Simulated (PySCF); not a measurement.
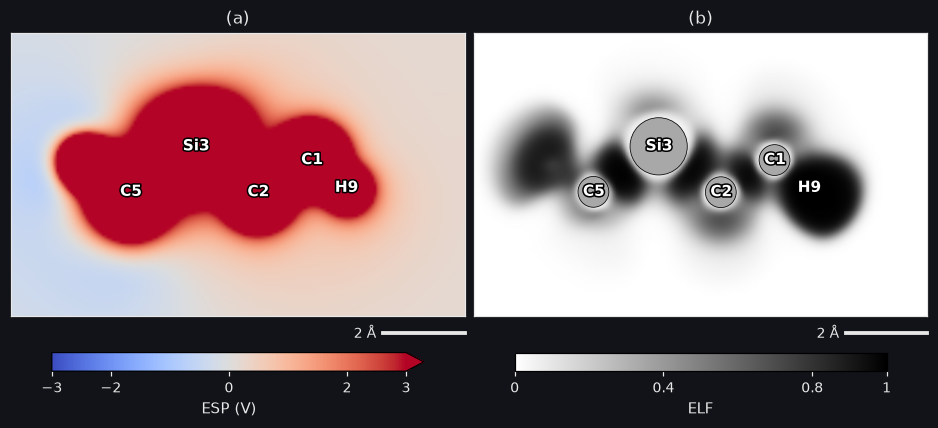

Figure. C3H6F4Si. (a) molecular electrostatic potential; (b) ELF on the plane of atoms C2, C1 and H9. Grey discs cover the atomic cores in the ELF map.

Geometry: GFN2-xTB.

The calculation used B3LYP/def2-SVPD, SCF density, gas phase in PySCF.

```xyz
14

C    -2.2071    0.1723   -0.1426
C    -0.7515    0.6411   -0.1999
Si    0.4683   -0.7065    0.3154
F     0.4052   -1.9319   -0.7240
C     2.2801   -0.0239    0.1023
F     2.5752    0.9259    1.0170
F     2.5005    0.5435   -1.0998
F     3.2169   -0.9780    0.2484
H    -2.8745    0.9658   -0.4699
H    -2.3575   -0.6896   -0.7866
H    -2.4821   -0.1091    0.8701
H    -0.6376    1.5248    0.4313
H    -0.5250    0.9609   -1.2226
H     0.3885   -1.2960    1.6389
```

### Describe what can be read from this map.

- Atoms in the plane: C, Si and H.
- C–C (1.53 Å): the ELF peaks at about 0.95 between the atoms (a shared electron pair).
- C–Si (1.89 Å): the ELF peaks at about 0.95 between the atoms: localised, covalent bonding.
- C–H (1.09 Å): the ELF climbs to about 1 towards the hydrogen, as it does in any bond to H: an ordinary covalent bond to hydrogen.
- C–Si (1.95 Å): the ELF peaks at about 1 between the atoms, as expected for a shared electron pair.
- The ELF also peaks beside F8, away from the bonds: lone-pair regions.
- Outside the dense part of the molecule the potential is most negative (−0.7 V) near F8, which lies off the plane.

The TDDFT B3LYP/def2-SVPD run behind this (14 atoms in its input) took 92 s on one thread of Arm Neoverse N1, with a peak memory of 0.9 GiB. The host was shared with other jobs.
